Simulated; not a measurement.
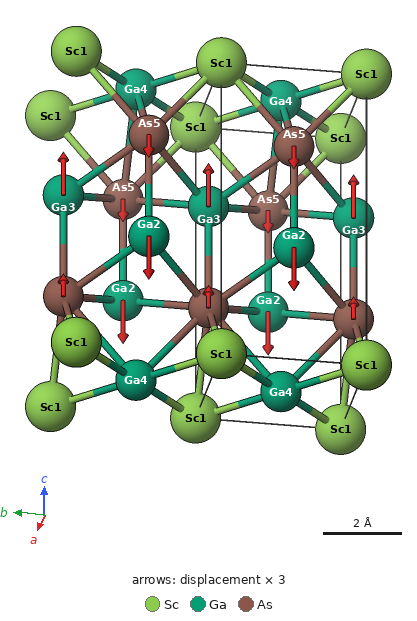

This is a relaxation of crystalline ScGa3As2 (a generated structure, set up in P-4m2) (coarse preliminary run). The starting structure is drawn; red arrows show the displacements (the part carried along by the change of the cell is left out), magnified 3 times.

The picture is a ball-and-stick view of the cell of the calculation, repeated 1 × 2 × 1 with one cell outlined, seen from a free direction.

Computed with DFT PBE, scalar-relativistic, plane waves, PAW. (plane-wave cutoff 420 eV; k-point mesh 4 × 4 × 2; occupations gaussian; smearing width 0.1 eV; no spin polarisation; cell and atoms relaxed; force threshold 0.04 eV/Å; at most 70 steps)

Which element moves most?

Answer. Gallium: up to 0.42 Å, against 0.22 Å for arsenic.

What did the optimiser do to the structure, and how much energy did it gain?

Answer. The energy falls by 192 meV per atom in 7 accepted moves (10 points after the start). Largest force component: 0.4 eV/Å at the start, 0.016 eV/Å at the end. The pressure goes from −0.51 to −0.13 GPa. The line search rejected the trial step at point 6 of the run, counted from 0. The SCF was repeated twice at an unchanged geometry on a basis and grid sized afresh for the cell, which shifted the energy by 0.1 meV per atom at most. The largest moves relative to the cell, 0.42 Å, are those of Ga atoms. Largest moves by element: Ga 0.42 Å, As 0.22 Å. Sc stays in place. Cell: a = b 3.824 → 4.116 Å (+7.6 %), c 8.426 → 6.802 Å (−19.3 %). Volume −6.5 %. Among the contacts that change: Ga–Sc 3.755 → 3.003 Å, As–Ga 2.932 → 2.566 Å, Ga–Sc 2.704 → 2.910 Å, As–Ga 2.962 → 2.904 Å. Among the angles between lasting bonds that change: As–Ga–As 140.6° → 174.5°, As–Ga–As 109.7° → 92.7°, As–Ga–As 83.5° → 89.9°. The space group stays P-4m2 (No. 115). The run took 2.7 min on 1 thread of Arm Neoverse N1 (shared host), peak memory 0.39 GiB.

Limits of the set-up: the k-point mesh may be coarse for a cell with partly filled bands.
